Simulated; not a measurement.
# 1T-ZrSSe bilayer from above and from the side

1T-ZrSSe bilayer; a = 3.637 Å in the plane. Cell and atoms were relaxed with PBEsol with D3(BJ) dispersion.

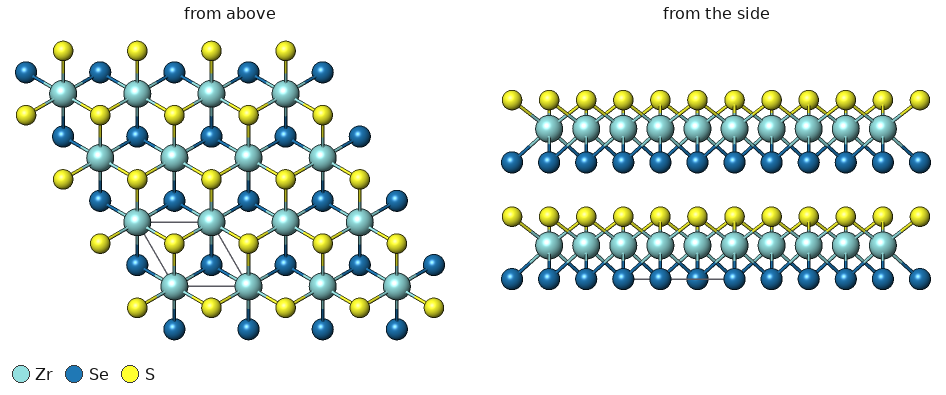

Two layers lie on one another. The gap between them, from the highest nuclei of one to the lowest of the next, measures 2.66 Å, and no bonds cross it. The closest atoms on its two sides are 3.39 Å apart. Each Zr has three S and three Se neighbours, 2.53–2.67 Å away, at the corners of an octahedron. Seen from above, the upper and lower neighbours of Zr show at different places, turned by about 60°, which tells the octahedron from a prism.

The run (cell relaxation, PBEsol-D3(BJ), ZrSeS, 6 atoms, k-mesh 12×12×1, cutoff 420 eV) took 59 s on 4 threads of Intel Xeon Platinum 8559C (Emerald Rapids), shared host.
